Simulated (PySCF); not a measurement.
C$_{2}$H$_{6}$AlO, charge −1, SMILES `C1[CH2][AlH2-][O]1`.

Method: M06-2X/6-311+G**; geometry: GFN2-xTB; program: PySCF. No frequency check shows the geometry to be a minimum.

Coordinates in Å:

```
C1      -1.2070   -0.3569   -0.0005
C2      -0.7549    1.1125    0.0003
Al3      1.0902    0.1711   -0.0001
O4      -0.0446   -1.1749    0.0003
H5      -1.8107   -0.6148    0.8847
H6      -1.8107   -0.6146   -0.8849
H7      -1.1697    1.6298    0.8774
H8      -1.1697    1.6300   -0.8770
H9       1.9585    0.3059   -1.3366
H10      1.9585    0.3056    1.3367
```

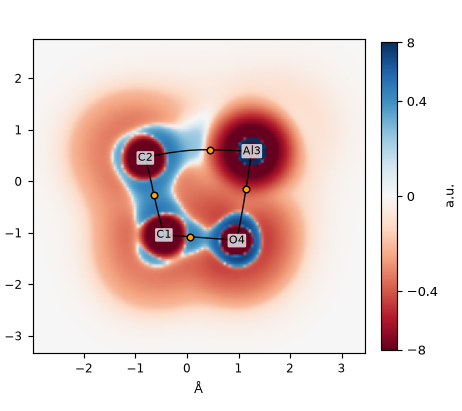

Negative Laplacian of the density (−∇²ρ) in the plane of C1, C2, Al3 and O4 (blue positive, red negative, colour scale in a.u., logarithmic beyond ±0.04), with bond paths and bond critical points (dots).

### Sort the bonds in the plane by the sign of ∇²ρ at their critical points.

Concentrated (∇²ρ < 0): C1–O4 (−0.53 a.u.); C1–C2 (−0.50 a.u.). Depleted (∇²ρ > 0): Al3–O4 (+0.72 a.u., H = +0.002); C2–Al3 (+0.23 a.u., H = −0.015).

### Where along C1–O4 does the critical point lie?

0.51 Å from C1 and 0.92 Å from O4.

The PySCF run behind this (10 atoms in its input) took 31 s of wall time on one thread of Arm Neoverse V1. The host was shared with other jobs.
